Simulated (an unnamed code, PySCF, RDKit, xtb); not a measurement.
# Which structure has the formula CH4AlPSi?

Given the formula CH4AlPSi and nothing else, which arrangement of the atoms is the most stable in the gas at 298.15 K, and what are its properties?

The funnel: GFN2-xTB relaxations, single points with a density functional, relaxations at B3LYP-D3(BJ)/def2-SVP, harmonic vibrations, and a last energy at a higher level. All values are calculated.

7 further runs of the same task are left out: 7 set aside as unsound or not needed.

## Step 1: Possible bonding patterns

A program enumerates the bonding patterns with one Lewis structure each (two rings at most, one unusual centre or charged pair), with their diastereomers. O–O, O–halogen and N–halogen bonds and N–N–N chains are not drawn. That gives 106 candidates.

c024 [SiH2]1[C]2=[P@@H+][Al@@H-]12; c026 [CH2]1[Al]2[P@@H][Si@H]12; c036 [SiH2]=[P@@]1=[CH][AlH]1; c048 [CH]1=[P@@+]2[SiH2][Al@H-]12; c069 [CH3][Al]1[SiH]=[P]1; c071 [AlH2][Si]#CP; c086 [CH2]1[Al@@H-]2[P@@H+]=[Si]12; c092 [SiH2]1[C]2=[P@@H+][Al@H-]12; c102 [CH]1=[P@@H]2[SiH2][Al]12; c105 P=[Si]1[CH2][AlH]1; c107 [AlH2][SiH2]C#P; c111 C1=[P@@+]2[AlH2-][Si@H]12; c112 [CH]1=[Si]2[P@@H2+][Al@H-]12; c117 [CH2]1[Al@@H-]2[SiH]=[P@+]12; c124 C1=[Si]2[AlH2-][P@H+]12; c130 [AlH]1[C@@H]2[P@H][Si@H]12; c149 [AlH]1[C@H]2[P@H][Si@H]12; c151 [CH2]1[Al@H-]2[SiH]=[P@@+]12; c156 [AlH2][CH]=P#[SiH]; c167 C1=[P@@+]2[AlH2-][Si@@H]12; c187 [CH2]1[Al@H-]2[P@@H+]=[Si]12; c191 [SiH3][C]1=[P][AlH]1; c193 [SiH]1=[C]2[P@H2+][Al@H-]12; c205 [CH2]1[Al@H-]2[SiH]=[P@+]12; c214 [AlH3-][P@+]1=[Si]=C1; c222 [CH2]1[Al@H-]2[P@H+]=[Si]12; c230 [PH2][Al]1[CH]=[SiH]1; c278 C#[P@]1[AlH][SiH2]1; c279 [AlH2-]1[C@@H]2[SiH]=[P@+]12; c283 C=P#[Si][AlH2]; c284 P=[C]1[AlH][SiH2]1; c288 P[Si]1=[CH][AlH]1; c292 [CH]1=[P@H]=[SiH][AlH]1; c294 [SiH]#[P@]1[CH2][AlH]1; c319 [AlH3-][P@@+]1=[Si]=C1; c332 [CH]1=P[SiH2][AlH]1; c350 C1[Si@@H]2[AlH][P@]12; c368 [AlH2-]1[C@H]2[SiH]=[P@@+]12; c391 [AlH2-]1[C@H]2[SiH]=[P@+]12; c398 C=[P@@]1=[SiH][AlH]1; and 66 more.

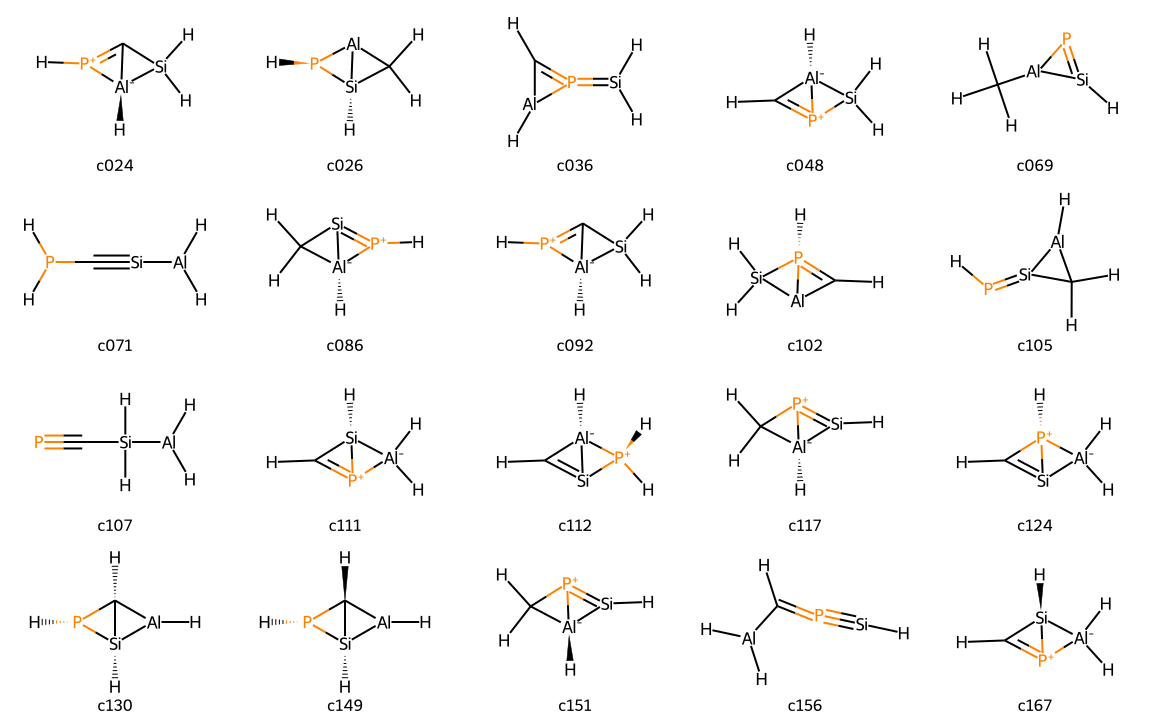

Structural formulas of the candidates (the first 20).

Candidates are built by distance geometry, with a force field where one applies, in up to four conformers (letters a to d). 10 starts with atoms placed at random are added, to find patterns that the rules miss.

## Step 2: First filter: tight binding

All 117 starts are relaxed the same way. One of them, c884a (enumerated, embedded by distance geometry and UFF), in full:

Contents of start.xyz:

```xyz
8
c884a
C     -0.362413    -2.996535     0.597854
Al     1.327236     0.524700    -0.181110
P      1.864988    -1.017730    -1.696098
Si     0.604835    -1.647801    -0.200929
H      0.285597    -3.520278     1.343555
H     -0.654782    -3.681927    -0.129515
H     -1.230857    -2.588607     1.138481
H      1.330435     1.976743     0.412027
```

Started as:

```bash
$ xtb start.xyz --gfn 2 --opt
```

The log of the run, cut to the lines that bear on the results:

```text
* xtb version 6.7.1
[...]
          :  # basis functions                  38          :
[...]
          :  # electrons                        20          :
[...]
          :  Hamiltonian                  GFN2-xTB          :
[...]
          :  net charge                          0          :
          :  unpaired electrons                  0          :
[...]
   *** convergence criteria satisfied after 17 iterations ***
[...]
   *** GEOMETRY OPTIMIZATION CONVERGED AFTER 14 ITERATIONS ***
[...]
   *** convergence criteria satisfied after 3 iterations ***
[...]
         ::                     SUMMARY                     ::
         :::::::::::::::::::::::::::::::::::::::::::::::::::::
         :: total energy              -9.420386590512 Eh    ::
         :: gradient norm              0.001010982850 Eh/a0 ::
         :: HOMO-LUMO gap              1.432082656989 eV    ::
         ::.................................................::
         :: SCC energy                -9.509207776565 Eh    ::
         :: -> isotropic ES            0.022992462897 Eh    ::
         :: -> anisotropic ES          0.007081221059 Eh    ::
         :: -> anisotropic XC         -0.009330451487 Eh    ::
         :: -> dispersion             -0.005470345343 Eh    ::
         :: repulsion energy           0.088821186053 Eh    ::
         :: add. restraining           0.000000000000 Eh    ::
         :: total charge               0.000000000000 e     ::
         :::::::::::::::::::::::::::::::::::::::::::::::::::::
[...]
        10        2.0000           -0.3155199              -8.5857 (HOMO)
        11                         -0.2628918              -7.1536 (LUMO)
[...]
          | TOTAL ENERGY               -9.420386590512 Eh   |
          | GRADIENT NORM               0.001010982850 Eh/α |
          | HOMO-LUMO GAP               1.432082656989 eV   |
           -------------------------------------------------
[...]
```

## Step 3: Distinct minima at GFN2-xTB

117 of the 117 relaxations converged; 40 ended on a minimum already found. 77 distinct structures remain, the lowest 22 here:

```csv
label,start,SMILES after,spin,energy (kcal/mol),note
c701a,drawn,[CH2]1[Si]2[AlH2][P]12 ‡,singlet,0.0,bonds changed
c537a,drawn,[CH2]1[AlH][P][SiH]1 ‡,singlet,1.5,
c980a,drawn,[CH3][AlH][Si]#P,singlet,5.3,
c403a,drawn,[CH2][Si]1[AlH2][P]1 ‡,singlet,7.5,bonds changed
c156a,drawn,[CH]1[AlH2][SiH][P]1 ‡,singlet,9.1,bonds changed
c519a,drawn,[P][Si]1[CH2][AlH2]1 ‡,singlet,11.0,bonds changed
c149b,drawn and random,[AlH2][CH]1[Si][PH]1 ‡,singlet,11.0,bonds changed
c187a,drawn,[CH2]1[AlH][PH][Si]1 ‡,singlet,11.8,
c884a,drawn,[CH3][Si]1[AlH][P]1 ‡,singlet,12.1,
c502a,drawn,[CH]1[SiH][AlH2][P]1 ‡,singlet,12.9,bonds changed
c124a,drawn,[AlH2]1[CH]2[Si][PH]12 ‡,singlet,13.0,bonds changed
c069a,drawn,[CH3][Al]1[SiH][P]1 ‡,singlet,14.9,
c482a,drawn,[CH2]1[AlH][SiH]=P1,singlet,15.1,
c981a,drawn,[CH]1[Si][AlH2][PH]1 ‡,singlet,15.1,bonds changed
c319a,drawn,[AlH3][P]1[CH][Si]1 ‡,singlet,15.7,
c632a,drawn,[CH]1[AlH][PH][SiH]1 ‡,singlet,15.7,
c332a,drawn,[CH]1=P[SiH2][AlH]1,singlet,16.8,
c350a,drawn,[CH2]1[SiH][AlH][P]1 ‡,singlet,17.4,
c690,random,[CH2]1[AlH][Si][PH]1 ‡,singlet,19.3,
c670a,drawn,C1=[P][AlH][SiH2]1,singlet,19.5,bonds changed
c167a,drawn,[AlH2][SiH][CH][P] ‡,singlet,20.2,bonds changed
c896a,drawn,[AlH2][CH]=[Si]=P,singlet,20.6,
```

‡ marks the bonded skeleton alone, with all bonds drawn single: no Lewis structure was assigned that passes a check against the bond lengths.

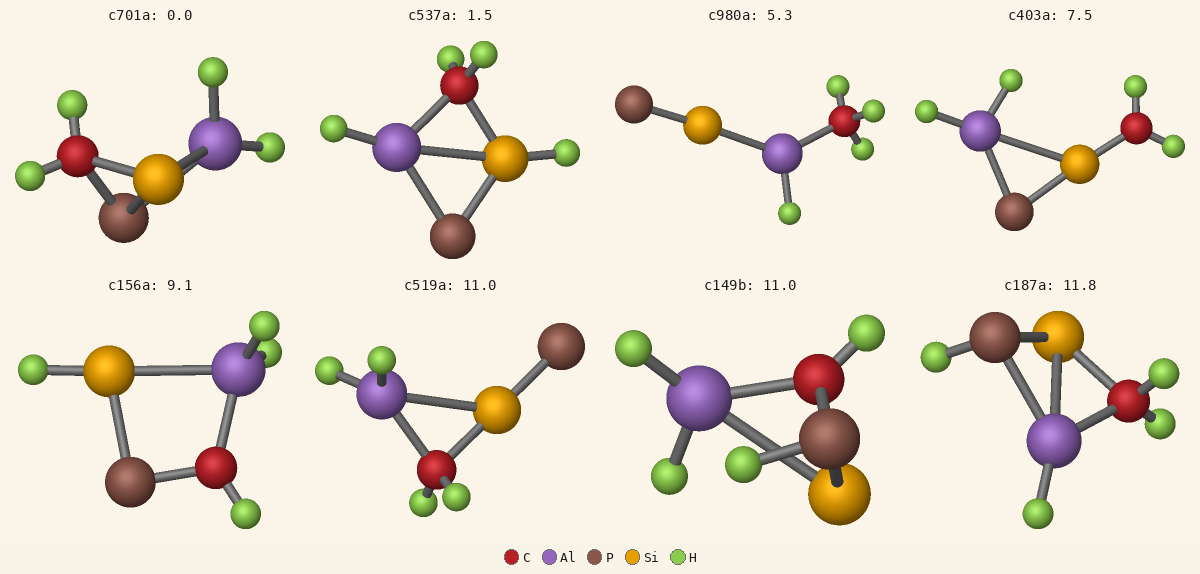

The 8 lowest minima that did not fall apart, with their GFN2-xTB energies in kcal/mol.

## Step 4: Second filter: single points

A choice of the minima (the low ones first, few conformers of a pattern, up to a cap) and the lowest that fell apart get a single point at r2SCAN-D4/def2-SVP on the tight-binding geometry, and one at HF/STO-3G for comparison. The lowest singlets are also tried as triplets at the same geometry (label ending in t). Within 25 kcal/mol but not screened, among others: c332a, c350a, c690, c670a, c167a, c896a, c776a, c901a, c522a, c283a and 2 more. The first, c701a:

Contents of input.yaml:

```yaml
crystal:
  periodic: [false, false, false]
  atoms:
    - {symbol: C, position_ang: [-0.103622, -1.371462, 1.110707]}
    - {symbol: Al, position_ang: [-0.688740, 1.013561, 2.839142]}
    - {symbol: P, position_ang: [-1.531409, -0.169984, 0.994642]}
    - {symbol: Si, position_ang: [0.675141, 0.355130, 0.792082]}
    - {symbol: H, position_ang: [0.074590, -1.852380, 2.069913]}
    - {symbol: H, position_ang: [-0.108565, -2.096041, 0.303995]}
    - {symbol: H, position_ang: [0.600356, 0.525911, 3.599948]}
    - {symbol: H, position_ang: [-1.543244, 1.975394, 3.703665]}
basis:
  gaussian: {orbitals: def2-SVP}
hamiltonian: {xc: {name: r2SCAN}, dispersion: d4}
scf: {lower_state_search: off}
```

Started as:

```bash
$ dft run input.yaml --threads 1 --pin off --max-ram 2610MiB --events-out events.jsonl --progress --plain --runs-dir runs
```

The log of the run, cut to the lines that bear on the results:

```text
Warning: RAYON_NUM_THREADS=1 ignored (pool sized by the plan → 1); use --threads N
Functional definition: r2SCAN
  name "r2SCAN"
[...]
986 factors; their error is unknown
[...]
mean field -24852.69575640 eV, -913.3197232856 hartree, gradient 6.4e-6 eV, S^2 0.000000; 0 other end points of the search recorded, 0 dependent functions left out
reference -24852.69576726 eV, -913.3197236847 hartree; 26, 26 occupied and 62, 62 virtual orbitals, 986 factors
Total energy: -24852.74952654 eV, -913.3216993016 hartree
Checks for a lower state left out: stability, starts, cluster_reference, orbital_swaps, neighbouring_geometries, increment
```

Wall time 1.3 s (1 thread of Intel Xeon 6975P-C (Granite Rapids), shared host).

Relative energies in kcal/mol, each column from its lowest structure that stays in one piece:

```csv
label,SMILES,spin,GFN2-xTB,HF/STO-3G,r2SCAN-D4/def2-SVP
c537a,[CH2]1[AlH][P][SiH]1 ‡,singlet,1.5,8.3,0.0
c069a,[CH3][Al]1[SiH][P]1 ‡,singlet,14.9,38.5,7.3
c884a,[CH3][Si]1[AlH][P]1 ‡,singlet,12.1,46.0,9.9
c187a,[CH2]1[AlH][PH][Si]1 ‡,singlet,11.8,0.0,18.8
c632a,[CH]1[AlH][PH][SiH]1 ‡,singlet,15.7,31.1,20.0
c482a,[CH2]1[AlH][SiH]=P1,singlet,15.1,29.8,22.6
c980a,[CH3][AlH][Si]#P,singlet,5.3,42.4,27.5
c701a,[CH2]1[Si]2[AlH2][P]12 ‡,singlet,0.0,18.5,32.7
c519a,[P][Si]1[CH2][AlH2]1 ‡,singlet,11.0,64.0,41.8
c149b,[AlH2][CH]1[Si][PH]1 ‡,singlet,11.0,31.4,45.3
c502a,[CH]1[SiH][AlH2][P]1 ‡,singlet,12.9,39.9,46.8
c069at,[CH3][Al]1[SiH][P]1 ‡,triplet,–,–,48.4
c981a,[CH]1[Si][AlH2][PH]1 ‡,singlet,15.1,51.3,49.0
c403a,[CH2][Si]1[AlH2][P]1 ‡,singlet,7.5,90.2,49.5
c124a,[AlH2]1[CH]2[Si][PH]12 ‡,singlet,13.0,35.4,50.1
c884at,[CH3][Si]1[AlH][P]1 ‡,triplet,–,–,53.4
c537at,[CH2]1[AlH][P][SiH]1 ‡,triplet,–,–,57.4
c156a,[CH]1[AlH2][SiH][P]1 ‡,singlet,9.1,38.5,58.8
c319a,[AlH3][P]1[CH][Si]1 ‡,singlet,15.7,57.1,64.9
```

‡ marks the bonded skeleton alone, with all bonds drawn single: no Lewis structure was assigned that passes a check against the bond lengths.

Measured from c537a, GFN2-xTB misplaces c156a by 51 kcal/mol against r2SCAN-D4/def2-SVP, so minima dropped on its energies alone could hide the lowest isomer.

## Step 5: A second chance for lost patterns

Some ordinary bonding patterns rearranged or fell apart under GFN2-xTB. Their starts are relaxed at r2SCAN-D4/def2-SVP instead (label ending in r). The first, c026ar:

Contents of input.yaml:

```yaml
crystal:
  periodic: [false, false, false]
  atoms:
    - symbol: C
      position_ang: [-0.432144, -1.852663, 0.511178]
    - symbol: Al
      position_ang: [-0.061625, -1.695831, -1.514418]
    - symbol: P
      position_ang: [2.109242, -1.987040, -0.342138]
    - symbol: Si
      position_ang: [0.787560, -0.591589, 0.480695]
    - symbol: H
      position_ang: [-0.174595, -2.807517, 1.117879]
    - symbol: H
      position_ang: [-1.431793, -1.510091, 0.765494]
    - symbol: H
      position_ang: [1.818015, -3.174163, 0.471412]
    - symbol: H
      position_ang: [0.566304, 0.707203, -0.263928]
basis:
  gaussian:
    orbitals: def2-SVP
magnetization:
  spin_polarized: false
hamiltonian:
  xc: {name: r2SCAN}
  dispersion: d4
scf:
  lower_state_search: off
relax:
  f_tol: 0.01
```

Started as:

```bash
$ dft run input.yaml --threads 1 --pin off --max-ram 2610MiB --events-out events.jsonl --progress --plain --runs-dir runs
```

The log of the run, cut to the lines that bear on the results:

```text
Warning: RAYON_NUM_THREADS=1 ignored (pool sized by the plan → 1); use --threads N
[...]
[... 2 set-up lines as earlier in the session ...]
[...]
986 factors; their error is unknown
[...]
mean field -24850.91386172 eV, -913.2542398638 hartree, gradient 3.1e-6 eV, S^2 0.000000; 0 other end points of the search recorded, 0 dependent functions left out
[...]
reference -24850.91387214 eV, -913.2542402469 hartree; 26, 26 occupied and 62, 62 virtual orbitals, 986 factors
[...]
Atom 4 at    -0.697207    -2.670797     1.112672 Å, force    -0.000300    -0.000438    -0.001431 eV/Å
Atom 5 at    -1.636462    -1.204606     0.668571 Å, force     0.001642    -0.000169    -0.000365 eV/Å
Atom 6 at     2.224898    -3.020208     0.035991 Å, force    -0.001080     0.000055     0.000798 eV/Å
Atom 7 at     0.645229     0.599788     0.035080 Å, force     0.000869     0.000682    -0.000884 eV/Å
Dipole moment:    -0.358088    -0.104115     0.106807 e Å
Checks for a lower state left out: stability, starts, cluster_reference, orbital_swaps, neighbouring_geometries, increment
```

It took 27 s on 1 thread of Intel Xeon 6975P-C (Granite Rapids), shared host.

Energies at r2SCAN-D4/def2-SVP after that relaxation, from the lowest structure of the screen (which was not relaxed at this level):

```csv
label,SMILES,spin,energy (kcal/mol)
c026ar,[CH2]1[Al][PH][SiH]1 ‡,singlet,14.7
c130ar,[H]1[AlH]2[CH][PH][Si]12 ‡,singlet,34.2
c149ar,[CH]1[AlH][SiH][PH]1 ‡,singlet,34.1
c403ar,C=[Si]=[P][AlH2],singlet,39.8
c427ar,[H]1[AlH2][CH]2[Si][P]12 ‡,singlet,35.2
```

‡ marks the bonded skeleton alone, with all bonds drawn single: no Lewis structure was assigned that passes a check against the bond lengths.

## Step 6: Third filter: density-functional geometries

5 candidates are relaxed at B3LYP-D3(BJ)/def2-SVP (chosen among the lowest in one piece). The first, c537a:

Contents of input.yaml:

```yaml
crystal:
  periodic: [false, false, false]
  atoms:
    - {symbol: C, position_ang: [-0.117920, -2.116090, 0.737496]}
    - {symbol: Al, position_ang: [1.199578, -2.469527, -0.785307]}
    - {symbol: P, position_ang: [1.680592, -0.251036, -1.307341]}
    - {symbol: Si, position_ang: [0.280758, -0.295044, 0.306985]}
    - {symbol: H, position_ang: [0.138363, -2.357772, 1.774977]}
    - {symbol: H, position_ang: [-1.184528, -2.339344, 0.626617]}
    - {symbol: H, position_ang: [1.593783, -3.898117, -1.258498]}
    - {symbol: H, position_ang: [-0.373235, 0.771125, 1.080784]}
basis:
  gaussian:
    orbitals: def2-SVP
hamiltonian:
  xc: {name: B3LYP}
  dispersion: d3bj
scf:
  lower_state_search: "off"
relax:
  f_tol: 0.003
```

Started as:

```bash
$ dft run input.yaml --threads 1 --pin off --max-ram 2610MiB --events-out events.jsonl --progress --plain --runs-dir runs
```

The log of the run, cut to the lines that bear on the results:

```text
Warning: RAYON_NUM_THREADS=1 ignored (pool sized by the plan → 1); use --threads N
[...]
Functional definition: B3LYP
  name "B3LYP"
[...]
899 factors; integrals over basis functions are off by at most 4.7e-4 eV
[...]
mean field -24858.30935970 eV, -913.5260194016 hartree, gradient 4.3e-6 eV, S^2 0.000000; 0 other end points of the search recorded, 0 dependent functions left out
[...]
Atom 4 at     0.158622    -2.390989     1.775493 Å, force     0.000031     0.000185    -0.000367 eV/Å
Atom 5 at    -1.187964    -2.372366     0.605712 Å, force     0.000359     0.000178    -0.000043 eV/Å
Atom 6 at     1.649079    -3.880113    -1.322783 Å, force    -0.000189     0.000296     0.000162 eV/Å
Atom 7 at    -0.335024     0.861917     1.037306 Å, force     0.000220    -0.000022    -0.000310 eV/Å
Dipole moment:    -0.293103    -0.186595     0.334855 e Å
Checks for a lower state left out: stability, starts, cluster_reference, orbital_swaps, neighbouring_geometries, increment
```

Run time: 9.6 s. Hardware: 1 thread of Intel Xeon 6975P-C (Granite Rapids), shared host.

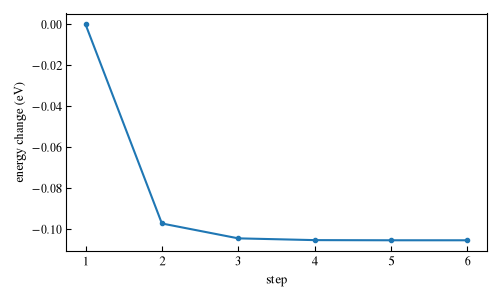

Energy along the run, all evaluated steps.

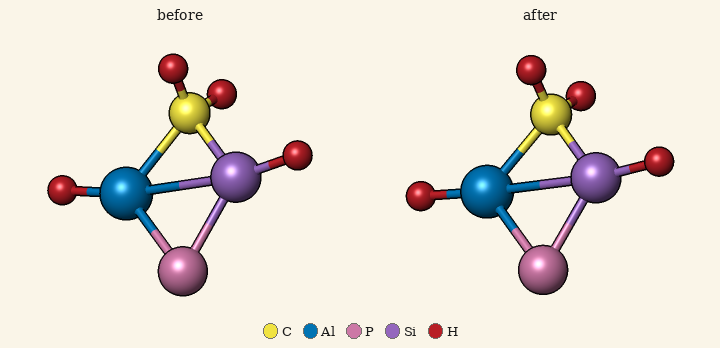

Before and after, at one scale.

After the run. Bond lengths: C1–Al2 2.008 Å, Al2–P3 2.328 Å, C1–Si4 1.875 Å, P3–Si4 2.100 Å, C1–H5 1.104 Å, C1–H6 1.104 Å, Al2–H7 1.583 Å, Si4–H8 1.497 Å. Some angles: C1–Al2–P3 96.3°, Al2–C1–Si4 83.5°, Al2–P3–Si4 71.3°, C1–Si4–P3 108.9°, C1–Al2–H7 130.9°, P3–Al2–H7 132.8°, Al2–C1–H5 117.4°, Al2–C1–H6 117.3°, Si4–C1–H5 114.8°, Si4–C1–H6 114.7°.

(Part 1 of 3 ends here.)
